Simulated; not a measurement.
**Ca4Zn2Se3S3: random occupations of a lattice**

The task, for Ca4Zn2Se3S3: place the elements on a lattice in several ways and compare the relaxed cells.

Program: an electronic-structure code. Level of theory: DFT PBE, scalar-relativistic, plane waves, PAW. These are calculated values, not measurements.

## 1. The starting structure

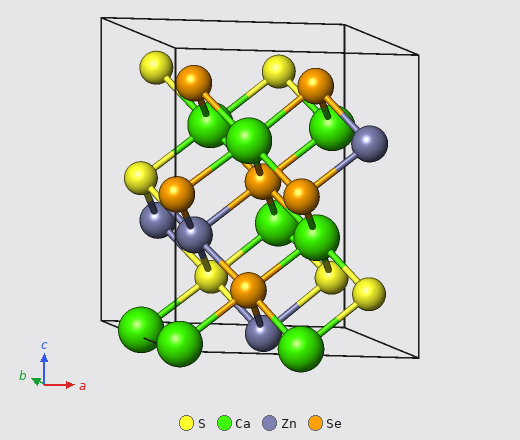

The starting structure, seen slightly off an axis (sulfur yellow, calcium green, zinc blue, selenium orange). Each atom of the cell is drawn once.

The sites of an ideal rock salt lattice, at a guessed lattice constant, take 4 Zn, 8 Ca; 6 Se, 6 S (sublattices apart by semicolons), with a shake of 0.02 Å. Warren-Cowley parameters of the first shell (negative: unlike neighbours preferred): Ca-Zn -0.25. In a cell this small the draw can fall short of the order aimed at.

Its coordinates follow in the input file.

## 2. Relaxing on a coarse mesh

A cheap relaxation: coarse mesh, no symmetry, loose thresholds.

Contents of input.yaml:

```yaml
crystal:
  lattice:
    - [-5.1313, -5.1313, 0.0]
    - [0.0, 5.1313, 5.1313]
    - [-5.1313, 5.1313, -5.1313]
  atoms:
    - { symbol: S, position: [0.9974076349, 0.5024325579, 0.4986277836] }
    - { symbol: S, position: [0.3374484682, 0.6690542119, 0.1644254432] }
    - { symbol: S, position: [0.83174907, 0.668059297, 0.172528271] }
    - { symbol: S, position: [0.1617590077, 0.8321235975, 0.8338413072] }
    - { symbol: S, position: [0.6648758301, 0.8318260463, 0.8326053937] }
    - { symbol: S, position: [0.8322054653, 0.166594076, 0.1685908454] }
    - { symbol: Ca, position: [0.5003798556, 0.9955302474, 0.9971490622] }
    - { symbol: Ca, position: [0.0017248849, 0.9958160882, 0.0022421272] }
    - { symbol: Ca, position: [0.3385829624, 0.1665003657, 0.663976991] }
    - { symbol: Ca, position: [0.6677524513, 0.332893753, 0.3346300175] }
    - { symbol: Ca, position: [0.9976609205, 0.4983594437, 0.9982243787] }
    - { symbol: Ca, position: [0.8341453815, 0.6668994324, 0.6675090012] }
    - { symbol: Ca, position: [0.3338584735, 0.6664944498, 0.6655411278] }
    - { symbol: Ca, position: [0.6635301552, 0.8346834166, 0.3319100366] }
    - { symbol: Zn, position: [0.8347924973, 0.1666794907, 0.6647530053] }
    - { symbol: Zn, position: [0.163311185, 0.3265007686, 0.3329747123] }
    - { symbol: Zn, position: [0.4995926038, 0.4984100941, 0.9978288242] }
    - { symbol: Zn, position: [0.1681728442, 0.8320552627, 0.3302225356] }
    - { symbol: Se, position: [0.162300366, 0.3288039652, 0.8335797781] }
    - { symbol: Se, position: [0.6631792477, 0.3302417547, 0.835328833] }
    - { symbol: Se, position: [0.498573727, 0.5006555212, 0.4991026059] }
    - { symbol: Se, position: [0.5029120791, 0.9975441914, 0.5000917118] }
    - { symbol: Se, position: [0.9913069308, 0.9988870485, 0.4959828938] }
    - { symbol: Se, position: [0.3363815564, 0.1650977347, 0.1698867454] }
  symmetry: { detect: false }
basis:
  ecutwfc: 420
kpoints:
  mp_grid: { grid: [2, 2, 1], shift: [0.5, 0.5, 0.0] }
hamiltonian:
  xc: pbe
scf:
  occupations: { method: gaussian, width: 0.1 }
  lower_state_search: "off"
output:
  forces: true
  stress: true
  eigenvalues: true
relax:
  adjacent_minimum: "off"
  f_tol: 0.04
  max_steps: 50
  cell: { stress_tol: 0.3 }
```

Command:

```sh
$ dft run input.yaml --threads 4 --pin off --max-ram 9216MiB --backend cpu --events-out ev --progress --plain --runs-dir out
```

What it wrote, shortened:

```text
Warning: RAYON_NUM_THREADS=4 ignored (pool sized by the plan → 4); use --threads N
[...]
Pseudopotentials: kind: paw
Pseudopotential: S, paw, valence charge 6, recommended cutoff 420 eV (normal), S.paw
Pseudopotential: Ca, paw, valence charge 10, recommended cutoff 420 eV (normal), Ca.paw
Pseudopotential: Zn, paw, valence charge 12, recommended cutoff 420 eV (normal), Zn.paw
Pseudopotential: Se, paw, valence charge 16, recommended cutoff 420 eV (normal), Se.paw
Functional definition: PBE
[...]
Crystal: 24 atoms, lattice volume = 405.325 Å³
Basis set: ecut = 420 eV, 7889 PW (Γ), exchange–correlation on 100×100×120 points (8 copies of the dense FFT grid, shifted against one another)
Bands: 156, of which v1, the nominal top of the filled ones, is band 130 counted from 1 (129 counted from 0)
Symmetry: 1 space group operations
k-points: 2 of 4 (time reversal used)
[...]
SCF iter   1: F=—  HF=-66061.124688 eV  |F-HF|=—  |Δ(HF+E_count)|=         —  Δρ=2.57e-3  dr2=3.93e-2  ethr=1.77e-3  ⟨swp⟩=8.5  Hψ=1483  notcnv=0  defer=15
[...]
relax step   1: F+E_penalty+E_count = -66061.10780162 eV  Δ(F+E_penalty+E_count) = +0.000e0 eV  max|allowed force component| = 1.516e0 eV/Å  Δτ_max = 0.0000 Å  P = +32.305 GPa  Ω = 405.325 Å³  (8 SCF iters, dr2 threshold 1.00e-7 eV, accepted)
[...]
relax step   4: F+E_penalty+E_count = -66073.12688830 eV  Δ(F+E_penalty+E_count) = -6.014e-1 eV  max|allowed force component| = 4.038e-1 eV/Å  Δτ_max = 0.2000 Å  P = +0.674 GPa  Ω = 541.834 Å³  energy of the carried Pulay correction = -2.741e-2 eV  (8 SCF iters, dr2 threshold 2.40e-6 eV, accepted)
[...]
relax step   7: F+E_penalty+E_count = -66074.18240221 eV  Δ(F+E_penalty+E_count) = -5.025e-1 eV  max|allowed force component| = 7.547e-1 eV/Å  Δτ_max = 0.1950 Å  P = -0.249 GPa  Ω = 563.038 Å³  energy of the carried Pulay correction = -3.099e-2 eV  (8 SCF iters, dr2 threshold 2.40e-6 eV, accepted)
[...]
relax step  10: F+E_penalty+E_count = -66074.78886949 eV  Δ(F+E_penalty+E_count) = -3.958e-2 eV  max|allowed force component| = 6.466e-1 eV/Å  Δτ_max = 0.1932 Å  P = +0.250 GPa  Ω = 562.242 Å³  energy of the carried Pulay correction = -3.086e-2 eV  (8 SCF iters, dr2 threshold 2.40e-6 eV, accepted)
[...]
relax step  12: F+E_penalty+E_count = -66074.90569140 eV  Δ(F+E_penalty+E_count) = -5.336e-2 eV  max|allowed force component| = 1.100e-1 eV/Å  Δτ_max = 0.0835 Å  P = +0.053 GPa  Ω = 568.678 Å³  energy of the carried Pulay correction = -3.191e-2 eV  (7 SCF iters, dr2 threshold 2.40e-6 eV, accepted)
relax step  13: F+E_penalty+E_count = -66074.91044755 eV  Δ(F+E_penalty+E_count) = -4.756e-3 eV  max|allowed force component| = 5.527e-2 eV/Å  Δτ_max = 0.0387 Å  P = +0.003 GPa  Ω = 569.288 Å³  energy of the carried Pulay correction = -3.201e-2 eV  (6 SCF iters, dr2 threshold 7.56e-7 eV, accepted)
```

## 3. The log goes on: elements placed on the rock salt lattice with unlike neighbours

Output, continued:

```text
relax step  14: F+E_penalty+E_count = -66074.91421652 eV  Δ(F+E_penalty+E_count) = -3.769e-3 eV  max|allowed force component| = 1.277e-2 eV/Å  Δτ_max = 0.0245 Å  P = +0.028 GPa  Ω = 569.449 Å³  energy of the carried Pulay correction = -3.204e-2 eV  (7 SCF iters, dr2 threshold 1.91e-7 eV, accepted)
relax step  15: F+E_penalty+E_count = -66075.02806145 eV  Δ(F+E_penalty+E_count) = -1.138e-1 eV  max|allowed force component| = 1.550e-2 eV/Å  Δτ_max = 0.0000 Å  P = +0.375 GPa  Ω = 569.449 Å³  stress off target by 4.45e-1 GPa  SCF on the basis re-selected at this cell (its energy is not comparable with the rows above)  (9 SCF iters)
relax step  16: F+E_penalty+E_count = -66075.03424605 eV  Δ(F+E_penalty+E_count) = -6.185e-3 eV  max|allowed force component| = 2.708e-2 eV/Å  Δτ_max = 0.0239 Å  P = +0.092 GPa  Ω = 573.403 Å³  energy of the carried Pulay correction = -5.358e-4 eV  (7 SCF iters, dr2 threshold 4.96e-7 eV, accepted)
iter 1 solved again at ethr=5.83e-7 eV; its pass at ethr=3.10e-3 eV (dr2=1.52e-3 eV) is discarded
SCF iter   1: F=—  HF=-66075.030989 eV  |F-HF|=—  |Δ(HF+E_count)|=         —  Δρ=1.75e-4  dr2=3.97e-6  ethr=5.83e-7  ⟨swp⟩=3.0  Hψ=2176  notcnv=0
preconditioner: auto → Resta (q_TF=auto, 2.391 Å⁻¹)  ε∞=3.5  [insulator: Δε(μ)=2.585 eV  Ē_g=13.233 eV  σ=0.100 eV  W_gap=1.00  n_scr=120 (ndim 8)  ℏωp=21.0 eV  f_vac=0.013  D(μ)=0.00/eV (n_scr^D=0)  ε∞_Penn≈3.5]
SCF iter   2: F=—  HF=-66075.033984 eV  |F-HF|=—  |Δ(HF+E_count)|=   2.99e-3  Δρ=8.87e-5  dr2=1.29e-6  ethr=1.53e-9  ⟨swp⟩=2.5  Hψ=427  notcnv=0
SCF iter   3: F=—  HF=-66075.034848 eV  |F-HF|=—  |Δ(HF+E_count)|=   8.64e-4  Δρ=1.47e-5  dr2=2.27e-7  ethr=4.98e-10  ⟨swp⟩=2.0  Hψ=448  notcnv=0
SCF iter   4: F=—  HF=-66075.034867 eV  |F-HF|=—  |Δ(HF+E_count)|=   1.88e-5  Δρ=2.08e-6  dr2=2.21e-8  ethr=8.75e-11  ⟨swp⟩=2.0  Hψ=424  notcnv=0
SCF iter   5: F=-66075.034867 eV  HF=-66075.034867 eV  |F-HF|=4.71e-9  |Δ(HF+E_count)|=   5.38e-8  Δρ=7.68e-7  dr2=5.68e-9  ethr=3.32e-12  ⟨swp⟩=8.5  Hψ=1384  notcnv=0
SCF 17 converged in 5 iterations: F = -66075.034867 eV  dr2 = 5.68e-9
relax step  17: F+E_penalty+E_count = -66075.03486701 eV  Δ(F+E_penalty+E_count) = -6.210e-4 eV  max|allowed force component| = 2.709e-2 eV/Å  Δτ_max = 0.0000 Å  P = +0.092 GPa  Ω = 573.403 Å³  stress off target by 1.02e-1 GPa  SCF on the basis re-selected at this cell (its energy is not comparable with the rows above)  (5 SCF iters)
basis re-selected at this cell: Δ(F+E_penalty+E_count) = -6.210e-4 eV, ΔP = -0.001 GPa vs the last step (what re-selecting the basis moved, of the pressure what is left beyond the Pulay correction that the steps carried, after the strain that the cell walked since its last selection, with what the two solves' SCF thresholds leave and, on support functions, any second-order correction that the steps lacked; it is no measure of the basis error at this ecutwfc). This SCF's stress stands 1.02e-1 GPa from its target on what of the cell is left free (relax.cell.stress_tol is 3.00e-1 GPa) and its largest allowed force component is 2.71e-2 eV/Å (relax.f_tol is 4.00e-2 eV/Å): within both
SCF converged after 5 iterations
Free energy (F): -66075.034867 eV
Harris-Foulkes:  -66075.034867 eV  (|F-HF|=4.71e-9)
Internal energy: -66075.034867 eV  (E = F + TS)
E sigma→0 (E₀):  -66075.034867 eV
Fermi energy:    7.484171 eV
--- Per-component energies (eV) ---
  E_band       = -3391.310084
  E_kinetic    = 4110.206911
  E_local      = -30999.948268  (includes V_loc(G=0)·N_el)
  E_nonlocal   = -440.295128
  E_hartree    = 13733.137961
  E_xc         = -2864.508024
  E_vxc        = -2704.130731  (∫ρ·V_xc dr)
  E_paw        = -29250.362888  (= ΣΔE_a)
  E_vpaw       = -823.418911  (= ΣTr[D̂ρ^β])
  E_aug_tail   = -0.005018  (compensation charges beyond the density's cutoff)
  E_ewald      = -20363.260413
  E_smearing   = -0.000000  (= −TS)
  E_closure    = -0.000000  (closes the sum)
  Σ components = -66075.034867   (vs F -66075.034867, Δ=0.00e0)
--- Forces (eV/Å), atoms counted from 1 ---
  atom   1  S     -0.00977896    -0.02709429     0.00019712
  atom   2  S      0.00209390     0.00645931    -0.01363238
  atom   3  S      0.00670485     0.00181222    -0.00293330
  atom   4  S      0.00234915    -0.00705736     0.00282893
  atom   5  S      0.00274738    -0.00385408    -0.00039303
  atom   6  S     -0.00730852     0.00636364     0.00022858
  atom   7  Ca    -0.00222993     0.01286009     0.00503802
  atom   8  Ca    -0.00475141     0.00664465    -0.00379392
  atom   9  Ca     0.00592439    -0.00385070    -0.00062214
  atom  10  Ca     0.00565235    -0.01176876    -0.00788235
  atom  11  Ca    -0.00123457    -0.00959009    -0.01212847
  atom  12  Ca    -0.00733672     0.01092101     0.00218547
  atom  13  Ca     0.00888430     0.00427202    -0.00043498
  atom  14  Ca    -0.00775941     0.00679183     0.01756668
  atom  15  Zn     0.00639201    -0.00103753     0.00344333
  atom  16  Zn    -0.00337798     0.01163593     0.00608038
  atom  17  Zn     0.00406627    -0.00011679     0.00023356
  atom  18  Zn    -0.00697649     0.00020831     0.00668758
  atom  19  Se    -0.00247921    -0.00009672    -0.00159985
  atom  20  Se    -0.00069059    -0.00406961     0.00823836
  atom  21  Se     0.00943213    -0.00019621    -0.00664345
  atom  22  Se    -0.00018064     0.00117359    -0.00218419
  atom  23  Se    -0.00447478    -0.00311329    -0.00348712
  atom  24  Se     0.00432447     0.00269965     0.00301033
  max |Σ_I F_I| component: 8.00e-6 eV/Å
--- Stress (GPa, compression-positive) ---
        0.100816      -0.003181       0.002483
       -0.003181       0.082830      -0.001944
        0.002483      -0.001944       0.091251
  P = ⅓ Tr σ = 0.0916 GPa (0.916 kbar)
--- Band table (eV) ---
  k-point 0: bands = ["-39.7837", "-39.7649", "-39.7605", "-39.7222", "-39.7167", "-39.7118", "-39.7044", "-39.6737", "-39.6357", "-39.6327", "-39.6313", "-39.6297", "-39.6270", "-39.6176", "-39.6103", "-39.6083", "-39.6065", "-39.6060", "-39.6007", "-39.5651", "-39.5603", "-39.5602", "-39.5564", "-39.5514", "-39.5507", "-39.5457", "-39.5320", "-39.5292", "-39.4661", "-39.4616", "-33.7248", "-33.4789", "-33.4306", "-33.4124", "-33.4085", "-33.3788", "-33.3549", "-33.2810", "-14.7897", "-14.7570", "-14.7158", "-14.5306", "-14.5177", "-14.5093", "-14.4994", "-14.4901", "-14.4775", "-14.4716", "-14.4599", "-14.4502", "-14.4422", "-14.4366", "-14.4302", "-14.4223", "-14.4108", "-14.3985", "-14.3914", "-14.3825", "-14.3691", "-14.3291", "-14.3232", "-14.3204", "-5.6663", "-5.4330", "-5.2851", "-5.2301", "-5.1477", "-5.0286", "-5.0002", "-4.9530", "-4.9404", "-4.8152", "-4.7493", "-4.4703", "0.0584", "0.1563", "0.1772", "0.2085", "0.2315", "0.2390", "0.2666", "0.2839", "0.3223", "0.3332", "0.3387", "0.3890", "0.3958", "0.4010", "0.4102", "0.4172", "0.4318", "0.4445", "0.4595", "0.4894", "1.7858", "2.0355", "2.4703", "3.1867", "3.3855", "3.5398", "3.5625", "3.6763", "3.7184", "3.8186", "3.8425", "3.9729", "4.1409", "4.2878", "4.4267", "4.5047", "4.5585", "4.6559", "4.7424", "4.7874", "4.8639", "4.9193", "4.9547", "5.0878", "5.0973", "5.1808", "5.2449", "5.3962", "5.4476", "5.4649", "5.5279", "5.6315", "5.7337", "5.7982", "5.9670", "6.0972", "8.9251", "9.2867", "9.5778", "9.6143", "9.7860", "9.9851", "10.1266", "10.2436", "10.3902", "10.4808", "10.6412", "10.7083", "10.7837", "10.9019", "10.9806", "11.0378", "11.0889", "11.1531", "11.2656", "11.3046", "11.3735", "11.4206", "11.4734", "11.5419", "11.5566", "11.6542"]
  k-point 1: bands = ["-39.7837", "-39.7649", "-39.7605", "-39.7222", "-39.7167", "-39.7118", "-39.7044", "-39.6737", "-39.6357", "-39.6327", "-39.6313", "-39.6297", "-39.6270", "-39.6176", "-39.6103", "-39.6083", "-39.6065", "-39.6060", "-39.6007", "-39.5651", "-39.5603", "-39.5602", "-39.5564", "-39.5514", "-39.5507", "-39.5457", "-39.5320", "-39.5292", "-39.4661", "-39.4616", "-33.7248", "-33.4789", "-33.4306", "-33.4124", "-33.4086", "-33.3787", "-33.3549", "-33.2810", "-14.7898", "-14.7581", "-14.7173", "-14.5303", "-14.5161", "-14.5089", "-14.5013", "-14.4910", "-14.4844", "-14.4730", "-14.4625", "-14.4505", "-14.4452", "-14.4375", "-14.4303", "-14.4181", "-14.4069", "-14.3941", "-14.3887", "-14.3823", "-14.3676", "-14.3283", "-14.3227", "-14.3194", "-5.7709", "-5.3414", "-5.2945", "-5.2388", "-5.1166", "-5.0162", "-4.9963", "-4.9503", "-4.9150", "-4.8392", "-4.7560", "-4.4647", "0.0592", "0.1559", "0.1791", "0.2070", "0.2318", "0.2454", "0.2636", "0.2773", "0.3188", "0.3323", "0.3359", "0.3843", "0.3987", "0.4026", "0.4105", "0.4179", "0.4296", "0.4397", "0.4740", "0.5076", "1.7605", "1.8611", "2.3490", "3.1872", "3.3314", "3.3615", "3.5166", "3.5636", "3.6648", "3.7305", "3.8019", "4.0539", "4.2919", "4.4330", "4.5457", "4.6572", "4.7274", "4.7640", "4.8183", "4.8857", "4.9289", "4.9823", "5.0524", "5.0676", "5.1119", "5.2000", "5.2379", "5.3414", "5.3845", "5.4806", "5.5870", "5.6475", "5.7579", "5.9053", "6.1240", "6.1915", "8.7768", "9.0759", "9.2093", "9.2844", "9.4053", "9.6619", "10.1281", "10.1873", "10.5051", "10.5892", "10.6643", "10.7248", "10.7647", "10.8632", "10.9689", "11.0662", "11.1119", "11.1444", "11.1847", "11.2471", "11.3182", "11.3983", "11.4306", "11.5001", "11.5538", "11.5807"]
--- Relaxed structure (15 steps of the walk, 15 accepted, 2 SCFs on fresh bases) ---
  F+E_penalty+E_count = -66075.03486701 eV   max|allowed force component| = 2.709e-2 eV/Å   (the final SCF, on the basis selected at the relaxed cell)
  cell:  # Å, volume = 573.4027 Å³
    - [-5.7974247260400436, -5.7037788763139705, 0.09461789473387763]
    - [-0.05086050990931806, 5.660021491489411, 5.745142604158597]
    - [-5.738657512336063, 5.739629557343868, -5.773890160103735]
  atoms:
    - { symbol: S, position: [1.0676713862226646, 0.5527343772157396, 0.4387432499029305] }
    - { symbol: S, position: [0.3540438539854537, 0.6163834991516247, 0.13396027149968773] }
    - { symbol: S, position: [0.8331079129621763, 0.6707310114383453, 0.16584713138212634] }
    - { symbol: S, position: [0.15703397430472643, 0.8254136882423215, 0.8376618852691706] }
    - { symbol: S, position: [0.657938706960293, 0.8226008986495228, 0.8366250715654284] }
    - { symbol: S, position: [0.8133825546196622, 0.1534432709590405, 0.1569163157518058] }
    - { symbol: Ca, position: [0.48471375383853005, 0.9856294577491158, 1.0055195945934812] }
    - { symbol: Ca, position: [-0.00439513327069474, 1.0040059357120659, 0.002606591446772666] }
    - { symbol: Ca, position: [0.3177402195801604, 0.16121795354563984, 0.6712693037750195] }
    - { symbol: Ca, position: [0.6923308520315974, 0.3394799129837489, 0.3295167028927815] }
    - { symbol: Ca, position: [0.9900330498494312, 0.4923950921013765, 1.008027934983772] }
    - { symbol: Ca, position: [0.8336231386125267, 0.6497036440151006, 0.6743599959953204] }
    - { symbol: Ca, position: [0.329897352500296, 0.673253270072314, 0.6627132132881127] }
    - { symbol: Ca, position: [0.6657306177250835, 0.8409880307085948, 0.32604510600774794] }
    - { symbol: Zn, position: [0.8192338447232883, 0.0795176899676644, 0.6744556098458963] }
    - { symbol: Zn, position: [0.24144329469837505, 0.4070273151941346, 0.32165990001513556] }
    - { symbol: Zn, position: [0.568861443855428, 0.5703839768267408, 1.0056789547296838] }
    - { symbol: Zn, position: [0.10048802471506463, 0.8251291131414153, 0.3310281163188588] }
    - { symbol: Se, position: [0.09128819276715974, 0.3102770180192934, 0.7990482590503449] }
    - { symbol: Se, position: [0.6172967356608934, 0.3482435695353751, 0.8690654798039539] }
    - { symbol: Se, position: [0.5015467176251852, 0.49954300793241124, 0.4953214743419668] }
    - { symbol: Se, position: [0.5600725632441447, 1.041941743423273, 0.532918190581881] }
    - { symbol: Se, position: [0.991345978395731, 0.9811917027510121, 0.5028636560280365] }
    - { symbol: Se, position: [0.29917456279282223, 0.12090763586412746, 0.20970142263008515] }
```

Wall time 2.3 min (4 threads of Arm Neoverse V2, shared host); peak memory 1.2 GiB.

The steps of the relaxation:

```csv
step,energy from step 1 (eV/cell),largest force component (eV/Å),pressure (GPa),volume (Å³)
1,0.0000,1.5161,32.31,405.33
2,-8.6547,0.7543,13.04,465.12
3,-11.4177,0.2712,3.61,516.68
4,-12.0191,0.4038,0.67,541.83
5,-12.2248,0.5271,0.00,555.07
6,-12.5721,0.5346,-0.34,560.79
7,-13.0746,0.7547,-0.25,563.04
8,-13.4297,0.7045,0.29,562.76
9,-13.6415,0.4674,0.12,564.05
10,-13.6811,0.6466,0.25,562.24
11,-13.7445,0.2982,0.14,566.24
12,-13.7979,0.1100,0.05,568.68
13,-13.8026,0.0553,0.00,569.29
14,-13.8064,0.0128,0.03,569.45
15,-13.9203,0.0155,0.38,569.45
16,-13.9264,0.0271,0.09,573.40
17,-13.9271,0.0271,0.09,573.40
```

Step 1 is the start. Steps 15, 17 repeat the geometry before on a plane-wave basis chosen anew for that cell, so the energy can jump there without any move; the table keeps such jumps.

| input's cell | before | after | change |
| --- | --- | --- | --- |
| a (Å) | 7.257 | 8.133 | +12.1 % |
| b (Å) | 7.257 | 8.065 | +11.1 % |
| c (Å) | 8.888 | 9.961 | +12.1 % |
| α (°) | 90.00 | 90.28 | +0.28° |
| β (°) | 90.00 | 90.01 | +0.01° |
| γ (°) | 120.00 | 118.64 | -1.36° |
| volume (Å³/atom) | 16.89 | 23.89 | +41.5 % |

Largest move: S1, 0.79 Å, apart from the change of the cell.

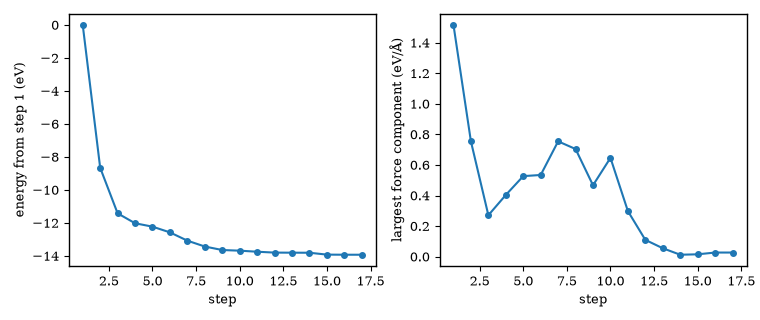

How energy and force went from step to step.

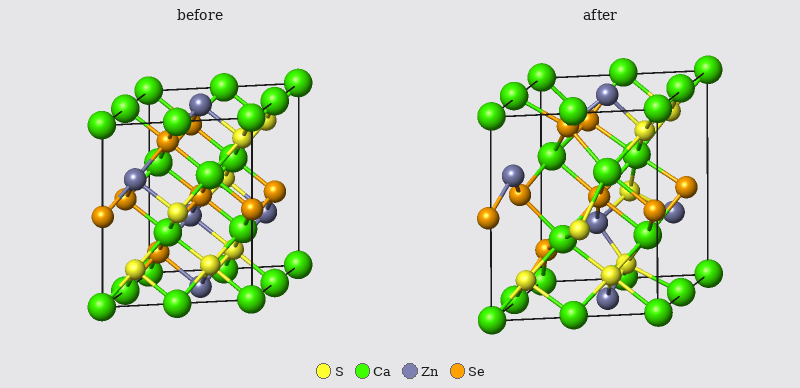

Before and after, at one scale, seen slightly off an axis. One cell is drawn; atoms on the faces stand again on the opposite ones.

[end of part 1 of 2]
